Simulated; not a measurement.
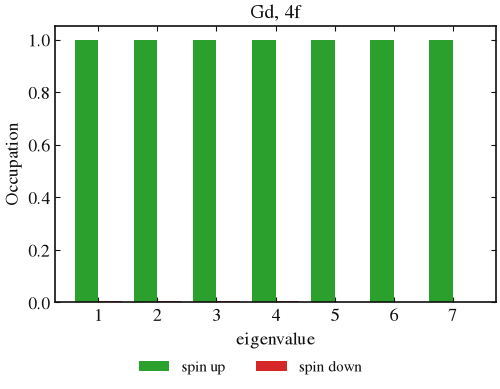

Write a caption with the findings.

Eigenvalues of the local occupation matrix of the f shell (Löwdin-orthogonalised atomic projectors). System: GdRh, space group Pm-3m, 2 atoms in the cell. Level of theory: DFT PBE+U, scalar-relativistic, plane waves, PAW, Ueff = 6 eV on Gd f, spin-polarised, 6×6×6 k mesh.

Counting eigenvalues over 0.6 as filled, Gd has 7 filled f states (f⁷), 7 up and 0 down; the eigenvalues sum to 7.0.

The run may have settled in a state above the lowest, so this need not be the ground state. The k mesh is coarse for this system. Spin-orbit coupling is left out, which matters for Gd. Open shells can settle in several states, and this one need not be the lowest.

Timing: the PBE+U single point behind this (2 atoms in its input) took 1.7 s of wall time on 4 threads of Intel Xeon Platinum 8488C (Sapphire Rapids), with a peak memory of 0.49 GiB. The host was shared, and the program was a development build.
